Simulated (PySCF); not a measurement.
## Electronic structure of C$_{6}$H$_{10}$BClO in real space

```yaml
atoms:
  - { symbol: C, position_ang: [2.7471, -0.4192, -0.0556] }
  - { symbol: B, position_ang: [1.2292, -0.4898, 0.3158] }
  - { symbol: C, position_ang: [0.1860, 0.5266, -0.3360] }
  - { symbol: C, position_ang: [-0.5827, 1.3440, 0.7164] }
  - { symbol: O, position_ang: [-1.3557, 0.5423, 1.5905] }
  - { symbol: C, position_ang: [-2.0369, -0.4517, 0.9908] }
  - { symbol: C, position_ang: [-1.8810, -0.8547, -0.2681] }
  - { symbol: C, position_ang: [-0.8571, -0.2440, -1.1530] }
  - { symbol: Cl, position_ang: [-1.6694, 0.8868, -2.3318] }
  - { symbol: H, position_ang: [3.2817, 0.0495, 0.7725] }
  - { symbol: H, position_ang: [2.9696, 0.1623, -0.9468] }
  - { symbol: H, position_ang: [3.1963, -1.4043, -0.1660] }
  - { symbol: H, position_ang: [0.8476, -1.2820, 1.0892] }
  - { symbol: H, position_ang: [0.6802, 1.2458, -0.9953] }
  - { symbol: H, position_ang: [-1.2509, 2.0491, 0.2023] }
  - { symbol: H, position_ang: [0.1021, 1.9057, 1.3552] }
  - { symbol: H, position_ang: [-2.7342, -0.9184, 1.6717] }
  - { symbol: H, position_ang: [-2.4943, -1.6444, -0.6666] }
  - { symbol: H, position_ang: [-0.3876, -0.9940, -1.7927] }
```

Geometry: GFN2-xTB.

These are results of PySCF, PBE0/pcSseg-1, SCF density, gas phase, non-relativistic, not measurements.

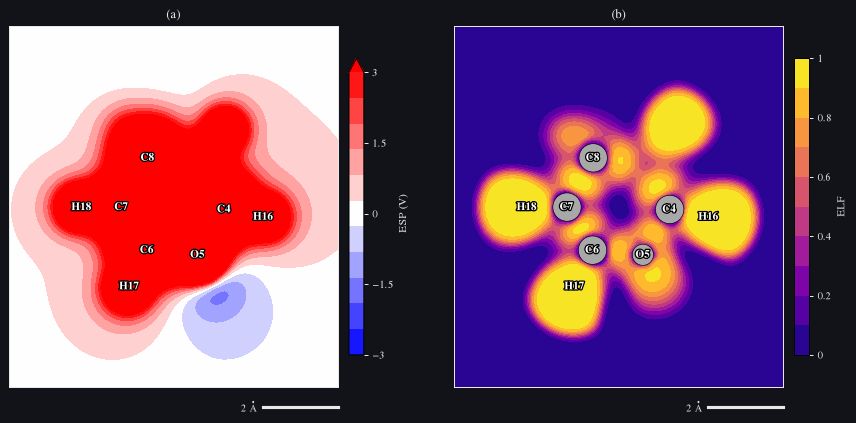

Figure 1. (a) electrostatic potential; (b) electron localisation function on the plane of atoms C7, C6 and H17. Grey discs cover the atomic cores in the ELF map.

What do the fields say about this system?

Answer.
- The section cuts through C, O and H sites.
- C–C (1.33 Å): the ELF peaks at about 0.95 between the atoms; a multiple bond.
- C–O (1.35 Å): the ELF peaks at about 0.90 between the atoms; a shared but strongly polarised pair.
- C–H (1.08 Å): the ELF climbs to about 1 towards the hydrogen, as it does in any bond to H (a covalent bond by its length).
- C–O (1.42 Å): the ELF peaks at about 0.90 between the atoms; a shared but strongly polarised pair.
- C–C (1.48 Å): the ELF peaks at about 0.95 between the atoms, as expected for localised, covalent bonding.
- The ELF also peaks beside O5, away from the bonds: lone-pair regions.
- In this plane, outside the dense part of the molecule, the potential is most negative (−1.5 V) near O5.

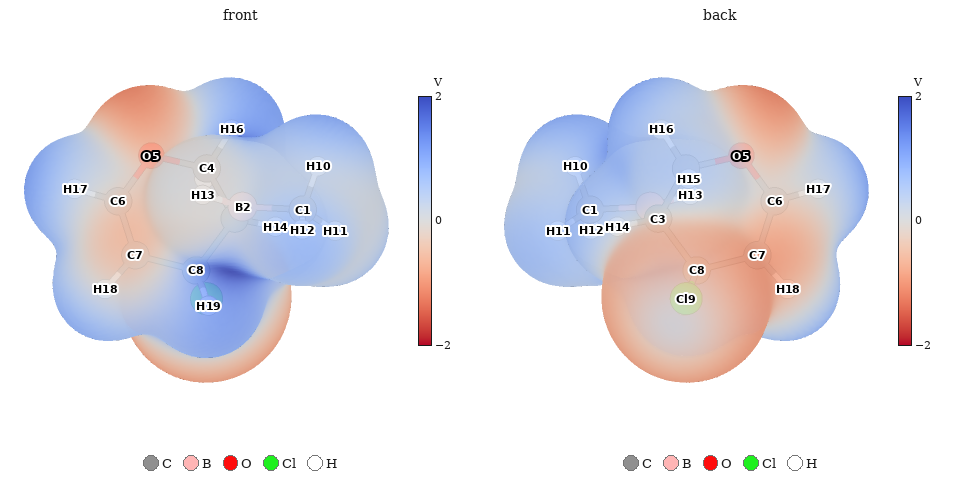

Figure 2. The electrostatic potential painted on the density surface at 0.002 e/bohr³, seen from the front and from behind; the colour scale runs from red (negative) to blue (positive).

Describe the electrostatic potential map.

Answer. The most negative region (about −1.1 V, or −25 kcal/mol for a unit charge) lies over O5, the most positive (about +1.8 V, or +42 kcal/mol for a unit charge) over B2. O5 is a likely acceptor of a hydrogen bond.

What dipole moment does the calculation give?

Answer. Its dipole moment is 2.11 D.

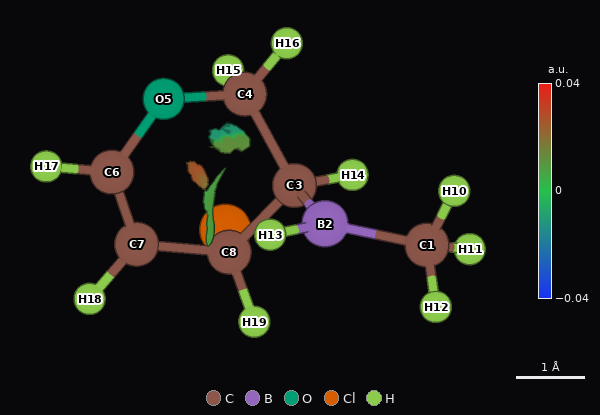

Figure 3. Non-covalent interaction (NCI) plot: the surface where the reduced density gradient is 0.4, for densities under 0.05 a.u., coloured by sign(λ₂)ρ; seen at a tilt.

Which non-covalent interactions does the plot reveal?

Answer. Between B2 and H13 on one side and C6 and C7 on the other: a weak contact (green); near H15, Cl9 and C4: mostly steric crowding (olive to red); inside the ring or cage of C3, C4, O5, C6, C7 and C8: steric crowding (red).

Time and hardware: the PBE0/pcSseg-1 NMR shielding run behind this (19 atoms in its input) took 87 s of wall time on one thread of Arm Neoverse N1, with a peak memory of 1 GiB. The host was shared, so the time is rough.
